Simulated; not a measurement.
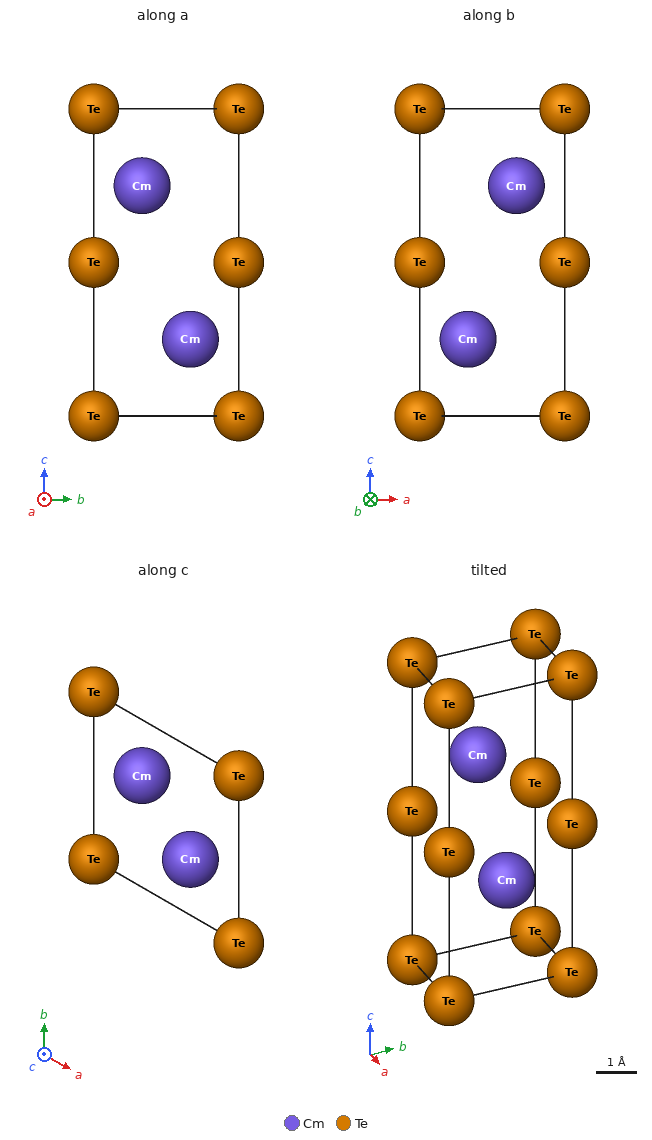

A spheres-only rendering, viewed along the a axis, along the b axis, along the c axis and slightly off an axis. The conventional unit cell is drawn as a box.

Lattice parameters: a = 4.286 Å, b = 4.286 Å, c = 7.860 Å, α = 90.00°, β = 90.00°, γ = 120.00°. Put a along x and b in the xy plane.

Put the structure into a POSCAR file.

```
Cm Te
1.0
     4.286    0.000    0.000
    -2.143    3.712    0.000
     0.000    0.000    7.860
Cm Te
2 2
Direct
  0.3333 0.6667 0.2500
  0.6667 0.3333 0.7500
  0.0000 0.0000 0.0000
  0.0000 0.0000 0.5000
```

Its origin is a structure type filled with these elements by a generator (whether the compound takes this form wasn't checked). The cell was then strained or its atoms displaced on purpose. It was relaxed at fixed volume with DFT PBE, scalar-relativistic, plane waves, PAW.

Timing: the PBE fixed-volume relaxation behind this (4 atoms in its input) took 82 s of wall time on 2 threads (processor not recorded). The program was a development build.
